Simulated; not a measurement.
## Si₃NH₉: molecular dynamics (part 1 of 2)

System: Si₃NH₉.
Method: RKS PBE/6-31G.

It belongs to a series of runs on one base structure; here: dynamics from the last frame of an earlier run. Figures and captions count atoms from 1; the log counts them from 0 in places.

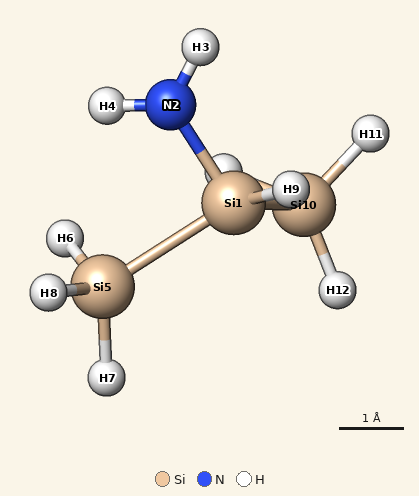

Fig. 1: The structure as given in the input (ball-and-stick view, seen at a tilt; atoms are numbered from 1 in the order of the input).

**The input**
```yaml
crystal:
  periodic: [false, false, false]
  atoms:
    - { symbol: Si, position_ang: [-0.149809, -0.018379, 0.214286] }
    - { symbol: "N", position_ang: [0.50147, -0.478056, 1.891757] }
    - { symbol: H, position_ang: [-0.141009, -0.608111, 2.698194] }
    - { symbol: H, position_ang: [1.470697, -0.814412, 1.949516] }
    - { symbol: Si, position_ang: [2.132341, 0.12738, -0.656709] }
    - { symbol: H, position_ang: [2.5146, -1.270993, -0.360939] }
    - { symbol: H, position_ang: [2.355612, 0.216356, -2.170753] }
    - { symbol: H, position_ang: [3.019705, 1.247758, -0.031286] }
    - { symbol: H, position_ang: [-1.039035, 1.037293, 0.728612] }
    - { symbol: Si, position_ang: [-1.281869, -1.76224, -0.896803] }
    - { symbol: H, position_ang: [-2.542579, -2.194452, -0.139283] }
    - { symbol: H, position_ang: [-1.520325, -1.320122, -2.260977] }
    - { symbol: H, position_ang: [-0.186998, -2.888784, -0.584527] }
basis:
  gaussian: { orbitals: "6-31G" }
hamiltonian:
  xc: pbe
md:
  timestep: 0.5
  n_steps: 100
  ensemble: nvt_langevin
  temperature: 200.0
  initial_velocities: maxwell_boltzmann
  seed: 21906
  friction: 0.01
```

Hardware: 1 thread of Arm Neoverse V2, 24 GiB of memory available, shared host.

Command:
```bash
dft run input.yaml --threads 1 --pin off --max-ram 2048MiB --backend cpu --events-out ev --progress --plain --runs-dir out
```

**The program's output**
```
Engine: dft, aarch64-unknown-linux-gnu
Functional definition: PBE
  parameter kappa = 0.804
  parameter beta = 0.06672455060314922
  exchange = pbe_x(kappa = kappa, mu = beta*pi^2/3)
  correlation = pbe_c(beta = beta)
889 factors; integrals over basis functions are off by at most 1.8e-4 eV
mean field evaluation 1: about -25242.6496 eV, gradient 6.0e1 eV
mean field evaluation 2: about -25177.4362 eV, gradient 1.3e2 eV
mean field evaluation 4: about -25250.1218 eV, gradient 9.5e0 eV
mean field evaluation 8: about -25250.4031 eV, gradient 2.0e-1 eV
mean field evaluation 16: about -25250.4033 eV, gradient 4.2e-5 eV
mean field -25250.40332278 eV, -927.9352067740 hartree, gradient 4.2e-5 eV, S^2 0.000000; 0 other end points of the search recorded, 0 dependent functions left out
the calculation of the forces begins
reference -25250.40336811 eV, -927.9352084398 hartree; 29, 29 occupied and 37, 37 virtual orbitals, 889 factors
md step     0: t =     0.00 fs  T =   184.6 K  F+E_penalty+E_count = -25250.40332278 eV  E_kin = 0.310224 eV  (25 SCF iters)
these checks for a lower state are left out or cut short: starts, cluster_reference, orbital_swaps, neighbouring_geometries, increment
889 factors; integrals over basis functions are off by at most 1.8e-4 eV
mean field -25250.39036498 eV, -927.9347305837 hartree, gradient 2.5e-5 eV, S^2 0.000000; 0 other end points of the search recorded, 0 dependent functions left out
the calculation of the forces begins
reference -25250.39041028 eV, -927.9347322483 hartree; 29, 29 occupied and 37, 37 virtual orbitals, 889 factors
md step     1: t =     0.50 fs  T =   171.0 K  F+E_penalty+E_count = -25250.39036498 eV  E_kin = 0.287352 eV  (21 SCF iters)
[... from here on the SCF iterations and repeated set-up lines of each step are left out, up to the last step ...]
md step     2: t =     1.00 fs  T =   171.8 K  F+E_penalty+E_count = -25250.39057135 eV  E_kin = 0.288684 eV  (24 SCF iters)
md step     3: t =     1.50 fs  T =   186.9 K  F+E_penalty+E_count = -25250.40289705 eV  E_kin = 0.314072 eV  (24 SCF iters)
md step     4: t =     2.00 fs  T =   191.7 K  F+E_penalty+E_count = -25250.42361034 eV  E_kin = 0.322136 eV  (23 SCF iters)
md step     5: t =     2.50 fs  T =   204.4 K  F+E_penalty+E_count = -25250.44897034 eV  E_kin = 0.343525 eV  (24 SCF iters)
md step     6: t =     3.00 fs  T =   215.3 K  F+E_penalty+E_count = -25250.47391081 eV  E_kin = 0.361839 eV  (24 SCF iters)
md step     7: t =     3.50 fs  T =   234.2 K  F+E_penalty+E_count = -25250.49568183 eV  E_kin = 0.393590 eV  (24 SCF iters)
md step     8: t =     4.00 fs  T =   257.4 K  F+E_penalty+E_count = -25250.51336196 eV  E_kin = 0.432533 eV  (24 SCF iters)
md step     9: t =     4.50 fs  T =   256.9 K  F+E_penalty+E_count = -25250.52706113 eV  E_kin = 0.431608 eV  (24 SCF iters)
md step    10: t =     5.00 fs  T =   266.0 K  F+E_penalty+E_count = -25250.54074886 eV  E_kin = 0.447043 eV  (24 SCF iters)
md step    11: t =     5.50 fs  T =   272.6 K  F+E_penalty+E_count = -25250.55887087 eV  E_kin = 0.458028 eV  (24 SCF iters)
md step    12: t =     6.00 fs  T =   275.5 K  F+E_penalty+E_count = -25250.58178101 eV  E_kin = 0.462914 eV  (24 SCF iters)
md step    13: t =     6.50 fs  T =   294.0 K  F+E_penalty+E_count = -25250.60536003 eV  E_kin = 0.493953 eV  (24 SCF iters)
md step    14: t =     7.00 fs  T =   313.5 K  F+E_penalty+E_count = -25250.62708254 eV  E_kin = 0.526862 eV  (24 SCF iters)
md step    15: t =     7.50 fs  T =   320.8 K  F+E_penalty+E_count = -25250.64542548 eV  E_kin = 0.539050 eV  (22 SCF iters)
md step    16: t =     8.00 fs  T =   331.9 K  F+E_penalty+E_count = -25250.66091344 eV  E_kin = 0.557677 eV  (23 SCF iters)
md step    17: t =     8.50 fs  T =   348.4 K  F+E_penalty+E_count = -25250.67639861 eV  E_kin = 0.585518 eV  (23 SCF iters)
md step    18: t =     9.00 fs  T =   363.1 K  F+E_penalty+E_count = -25250.69553631 eV  E_kin = 0.610178 eV  (23 SCF iters)
md step    19: t =     9.50 fs  T =   388.4 K  F+E_penalty+E_count = -25250.72210526 eV  E_kin = 0.652690 eV  (24 SCF iters)
md step    20: t =    10.00 fs  T =   426.7 K  F+E_penalty+E_count = -25250.75645813 eV  E_kin = 0.717042 eV  (24 SCF iters)
md step    21: t =    10.50 fs  T =   444.4 K  F+E_penalty+E_count = -25250.79407813 eV  E_kin = 0.746812 eV  (26 SCF iters)
md step    22: t =    11.00 fs  T =   454.3 K  F+E_penalty+E_count = -25250.82940314 eV  E_kin = 0.763366 eV  (22 SCF iters)
md step    23: t =    11.50 fs  T =   470.3 K  F+E_penalty+E_count = -25250.85674252 eV  E_kin = 0.790211 eV  (22 SCF iters)
md step    24: t =    12.00 fs  T =   474.2 K  F+E_penalty+E_count = -25250.87169524 eV  E_kin = 0.796821 eV  (22 SCF iters)
md step    25: t =    12.50 fs  T =   455.1 K  F+E_penalty+E_count = -25250.87137647 eV  E_kin = 0.764671 eV  (23 SCF iters)
md step    26: t =    13.00 fs  T =   448.8 K  F+E_penalty+E_count = -25250.85866016 eV  E_kin = 0.754116 eV  (22 SCF iters)
md step    27: t =    13.50 fs  T =   419.7 K  F+E_penalty+E_count = -25250.83947629 eV  E_kin = 0.705281 eV  (23 SCF iters)
md step    28: t =    14.00 fs  T =   392.4 K  F+E_penalty+E_count = -25250.81987344 eV  E_kin = 0.659394 eV  (22 SCF iters)
md step    29: t =    14.50 fs  T =   385.5 K  F+E_penalty+E_count = -25250.80226563 eV  E_kin = 0.647781 eV  (23 SCF iters)
md step    30: t =    15.00 fs  T =   366.1 K  F+E_penalty+E_count = -25250.79065290 eV  E_kin = 0.615135 eV  (22 SCF iters)
md step    31: t =    15.50 fs  T =   354.7 K  F+E_penalty+E_count = -25250.78845183 eV  E_kin = 0.596083 eV  (23 SCF iters)
md step    32: t =    16.00 fs  T =   348.4 K  F+E_penalty+E_count = -25250.79381595 eV  E_kin = 0.585520 eV  (24 SCF iters)
md step    33: t =    16.50 fs  T =   354.3 K  F+E_penalty+E_count = -25250.80474053 eV  E_kin = 0.595411 eV  (23 SCF iters)
md step    34: t =    17.00 fs  T =   361.0 K  F+E_penalty+E_count = -25250.81710959 eV  E_kin = 0.606573 eV  (24 SCF iters)
md step    35: t =    17.50 fs  T =   375.5 K  F+E_penalty+E_count = -25250.82625395 eV  E_kin = 0.630925 eV  (23 SCF iters)
md step    36: t =    18.00 fs  T =   381.2 K  F+E_penalty+E_count = -25250.83080186 eV  E_kin = 0.640485 eV  (23 SCF iters)
md step    37: t =    18.50 fs  T =   369.8 K  F+E_penalty+E_count = -25250.82951823 eV  E_kin = 0.621393 eV  (23 SCF iters)
md step    38: t =    19.00 fs  T =   369.5 K  F+E_penalty+E_count = -25250.82239857 eV  E_kin = 0.620910 eV  (23 SCF iters)
md step    39: t =    19.50 fs  T =   359.2 K  F+E_penalty+E_count = -25250.81160169 eV  E_kin = 0.603672 eV  (24 SCF iters)
md step    40: t =    20.00 fs  T =   345.0 K  F+E_penalty+E_count = -25250.79739036 eV  E_kin = 0.579762 eV  (23 SCF iters)
md step    41: t =    20.50 fs  T =   330.7 K  F+E_penalty+E_count = -25250.77998120 eV  E_kin = 0.555676 eV  (22 SCF iters)
md step    42: t =    21.00 fs  T =   311.3 K  F+E_penalty+E_count = -25250.76139046 eV  E_kin = 0.523168 eV  (22 SCF iters)
md step    43: t =    21.50 fs  T =   310.6 K  F+E_penalty+E_count = -25250.74275707 eV  E_kin = 0.522002 eV  (23 SCF iters)
md step    44: t =    22.00 fs  T =   302.3 K  F+E_penalty+E_count = -25250.72156053 eV  E_kin = 0.507925 eV  (26 SCF iters)
md step    45: t =    22.50 fs  T =   289.5 K  F+E_penalty+E_count = -25250.69652030 eV  E_kin = 0.486465 eV  (22 SCF iters)
md step    46: t =    23.00 fs  T =   277.9 K  F+E_penalty+E_count = -25250.67115592 eV  E_kin = 0.466982 eV  (23 SCF iters)
md step    47: t =    23.50 fs  T =   267.3 K  F+E_penalty+E_count = -25250.65027521 eV  E_kin = 0.449155 eV  (23 SCF iters)
md step    48: t =    24.00 fs  T =   263.9 K  F+E_penalty+E_count = -25250.63734634 eV  E_kin = 0.443499 eV  (23 SCF iters)
md step    49: t =    24.50 fs  T =   269.1 K  F+E_penalty+E_count = -25250.63453130 eV  E_kin = 0.452164 eV  (23 SCF iters)
md step    50: t =    25.00 fs  T =   279.5 K  F+E_penalty+E_count = -25250.64482105 eV  E_kin = 0.469689 eV  (23 SCF iters)
md step    51: t =    25.50 fs  T =   285.6 K  F+E_penalty+E_count = -25250.66612405 eV  E_kin = 0.479941 eV  (23 SCF iters)
md step    52: t =    26.00 fs  T =   303.7 K  F+E_penalty+E_count = -25250.69290862 eV  E_kin = 0.510405 eV  (22 SCF iters)
md step    53: t =    26.50 fs  T =   317.1 K  F+E_penalty+E_count = -25250.71993425 eV  E_kin = 0.532906 eV  (22 SCF iters)
md step    54: t =    27.00 fs  T =   331.8 K  F+E_penalty+E_count = -25250.74152484 eV  E_kin = 0.557569 eV  (22 SCF iters)
md step    55: t =    27.50 fs  T =   345.7 K  F+E_penalty+E_count = -25250.75224179 eV  E_kin = 0.580830 eV  (23 SCF iters)
md step    56: t =    28.00 fs  T =   347.8 K  F+E_penalty+E_count = -25250.75003590 eV  E_kin = 0.584445 eV  (22 SCF iters)
md step    57: t =    28.50 fs  T =   345.6 K  F+E_penalty+E_count = -25250.73538869 eV  E_kin = 0.580789 eV  (22 SCF iters)
md step    58: t =    29.00 fs  T =   336.5 K  F+E_penalty+E_count = -25250.71028742 eV  E_kin = 0.565457 eV  (23 SCF iters)
md step    59: t =    29.50 fs  T =   326.9 K  F+E_penalty+E_count = -25250.68063565 eV  E_kin = 0.549279 eV  (22 SCF iters)
md step    60: t =    30.00 fs  T =   301.4 K  F+E_penalty+E_count = -25250.65269266 eV  E_kin = 0.506467 eV  (22 SCF iters)
md step    61: t =    30.50 fs  T =   272.6 K  F+E_penalty+E_count = -25250.63094423 eV  E_kin = 0.458134 eV  (22 SCF iters)
md step    62: t =    31.00 fs  T =   250.9 K  F+E_penalty+E_count = -25250.61732400 eV  E_kin = 0.421557 eV  (22 SCF iters)
md step    63: t =    31.50 fs  T =   244.8 K  F+E_penalty+E_count = -25250.61181491 eV  E_kin = 0.411327 eV  (23 SCF iters)
md step    64: t =    32.00 fs  T =   250.7 K  F+E_penalty+E_count = -25250.61221170 eV  E_kin = 0.421353 eV  (22 SCF iters)
md step    65: t =    32.50 fs  T =   243.1 K  F+E_penalty+E_count = -25250.61632304 eV  E_kin = 0.408537 eV  (22 SCF iters)
md step    66: t =    33.00 fs  T =   254.5 K  F+E_penalty+E_count = -25250.62291133 eV  E_kin = 0.427682 eV  (22 SCF iters)
md step    67: t =    33.50 fs  T =   260.1 K  F+E_penalty+E_count = -25250.63010375 eV  E_kin = 0.437025 eV  (22 SCF iters)
md step    68: t =    34.00 fs  T =   266.8 K  F+E_penalty+E_count = -25250.63800856 eV  E_kin = 0.448341 eV  (26 SCF iters)
md step    69: t =    34.50 fs  T =   276.5 K  F+E_penalty+E_count = -25250.65166582 eV  E_kin = 0.464590 eV  (22 SCF iters)
md step    70: t =    35.00 fs  T =   275.7 K  F+E_penalty+E_count = -25250.67162226 eV  E_kin = 0.463317 eV  (22 SCF iters)
md step    71: t =    35.50 fs  T =   287.7 K  F+E_penalty+E_count = -25250.69315786 eV  E_kin = 0.483402 eV  (22 SCF iters)
md step    72: t =    36.00 fs  T =   297.8 K  F+E_penalty+E_count = -25250.71250685 eV  E_kin = 0.500474 eV  (22 SCF iters)
md step    73: t =    36.50 fs  T =   318.1 K  F+E_penalty+E_count = -25250.72726464 eV  E_kin = 0.534556 eV  (22 SCF iters)
md step    74: t =    37.00 fs  T =   323.7 K  F+E_penalty+E_count = -25250.73692285 eV  E_kin = 0.543948 eV  (23 SCF iters)
md step    75: t =    37.50 fs  T =   323.0 K  F+E_penalty+E_count = -25250.74129459 eV  E_kin = 0.542699 eV  (22 SCF iters)
md step    76: t =    38.00 fs  T =   320.0 K  F+E_penalty+E_count = -25250.74144137 eV  E_kin = 0.537703 eV  (22 SCF iters)
md step    77: t =    38.50 fs  T =   336.2 K  F+E_penalty+E_count = -25250.74222845 eV  E_kin = 0.564869 eV  (22 SCF iters)
md step    78: t =    39.00 fs  T =   345.4 K  F+E_penalty+E_count = -25250.74670419 eV  E_kin = 0.580319 eV  (22 SCF iters)
md step    79: t =    39.50 fs  T =   351.5 K  F+E_penalty+E_count = -25250.75709710 eV  E_kin = 0.590725 eV  (22 SCF iters)
md step    80: t =    40.00 fs  T =   371.7 K  F+E_penalty+E_count = -25250.77481060 eV  E_kin = 0.624555 eV  (22 SCF iters)
md step    81: t =    40.50 fs  T =   377.4 K  F+E_penalty+E_count = -25250.79847865 eV  E_kin = 0.634168 eV  (22 SCF iters)
md step    82: t =    41.00 fs  T =   399.2 K  F+E_penalty+E_count = -25250.82681840 eV  E_kin = 0.670821 eV  (22 SCF iters)
md step    83: t =    41.50 fs  T =   414.6 K  F+E_penalty+E_count = -25250.85532277 eV  E_kin = 0.696667 eV  (22 SCF iters)
md step    84: t =    42.00 fs  T =   425.2 K  F+E_penalty+E_count = -25250.87978117 eV  E_kin = 0.714530 eV  (22 SCF iters)
md step    85: t =    42.50 fs  T =   431.1 K  F+E_penalty+E_count = -25250.89826262 eV  E_kin = 0.724388 eV  (23 SCF iters)
md step    86: t =    43.00 fs  T =   415.0 K  F+E_penalty+E_count = -25250.91037168 eV  E_kin = 0.697331 eV  (22 SCF iters)
md step    87: t =    43.50 fs  T =   407.2 K  F+E_penalty+E_count = -25250.91718823 eV  E_kin = 0.684258 eV  (22 SCF iters)
md step    88: t =    44.00 fs  T =   411.9 K  F+E_penalty+E_count = -25250.91816962 eV  E_kin = 0.692214 eV  (22 SCF iters)
md step    89: t =    44.50 fs  T =   408.5 K  F+E_penalty+E_count = -25250.91166180 eV  E_kin = 0.686439 eV  (23 SCF iters)
md step    90: t =    45.00 fs  T =   408.2 K  F+E_penalty+E_count = -25250.89674969 eV  E_kin = 0.685947 eV  (23 SCF iters)
md step    91: t =    45.50 fs  T =   407.7 K  F+E_penalty+E_count = -25250.87502410 eV  E_kin = 0.685048 eV  (24 SCF iters)
md step    92: t =    46.00 fs  T =   403.2 K  F+E_penalty+E_count = -25250.85061663 eV  E_kin = 0.677572 eV  (26 SCF iters)
md step    93: t =    46.50 fs  T =   395.3 K  F+E_penalty+E_count = -25250.82885317 eV  E_kin = 0.664173 eV  (24 SCF iters)
md step    94: t =    47.00 fs  T =   386.3 K  F+E_penalty+E_count = -25250.81630902 eV  E_kin = 0.649142 eV  (24 SCF iters)
md step    95: t =    47.50 fs  T =   401.2 K  F+E_penalty+E_count = -25250.81789554 eV  E_kin = 0.674099 eV  (23 SCF iters)
md step    96: t =    48.00 fs  T =   403.5 K  F+E_penalty+E_count = -25250.83338426 eV  E_kin = 0.678017 eV  (22 SCF iters)
md step    97: t =    48.50 fs  T =   410.2 K  F+E_penalty+E_count = -25250.85825155 eV  E_kin = 0.689261 eV  (22 SCF iters)
md step    98: t =    49.00 fs  T =   419.0 K  F+E_penalty+E_count = -25250.88926303 eV  E_kin = 0.704136 eV  (22 SCF iters)
```

Timing: the PBE/6-31G dynamics run behind this (13 atoms in its input) took 5 min of wall time on one thread of Arm Neoverse V2. The machine was shared with other jobs. The program was a development build.
